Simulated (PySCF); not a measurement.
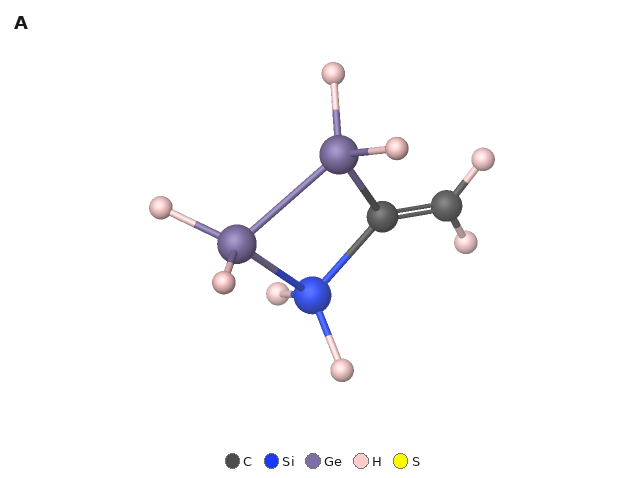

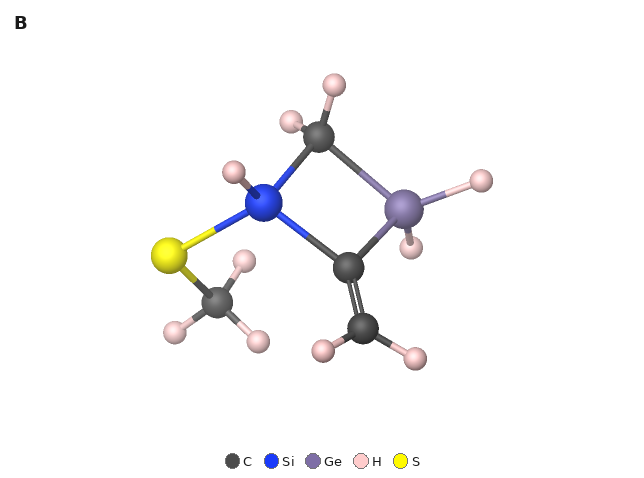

Two related species, optimised with GFN2-xTB; properties computed with PySCF 2.14.0. Both: charge 0, singlet.

**Identify both.**

A is C2H8Ge2Si, B is C4H10GeSSi.

Compare them. With PBE0/def2-SVPD: dipole moment (D), HOMO–LUMO gap (eV), HOMO energy (Kohn–Sham orbital) (eV), lowest vertical singlet excitation (eV), mean static polarisability (bohr³). With GFN2-xTB: mean Si–C length (Å), mean Si–H length (Å).

```
                               quantity      A      B
                      dipole moment (D)   0.74   1.70
                     HOMO–LUMO gap (eV)   6.01   5.43
   HOMO energy (Kohn–Sham orbital) (eV)  −7.39  −6.66
lowest vertical singlet excitation (eV)   4.59   4.26
     mean static polarisability (bohr³)  117.8  124.1
                   mean Si–C length (Å)  1.901  1.914
                   mean Si–H length (Å)  1.466  1.455
```

Each is one conformer, and no frequency run is at hand to confirm it as a minimum.

The geometry is semi-empirical. Around Ge, Si such bond lengths and angles can be off by a tenth of an ångström or more and by several degrees, and values that hang on the shape move with them.

Run times: of two timed runs behind this (TDDFT PBE0/def2-SVPD; inputs of 13 to 17 atoms), the shorter took 81 s of wall time and the longer 1.9 min, on one thread of Intel Xeon at 2.7 GHz. The hosts were shared with other jobs.
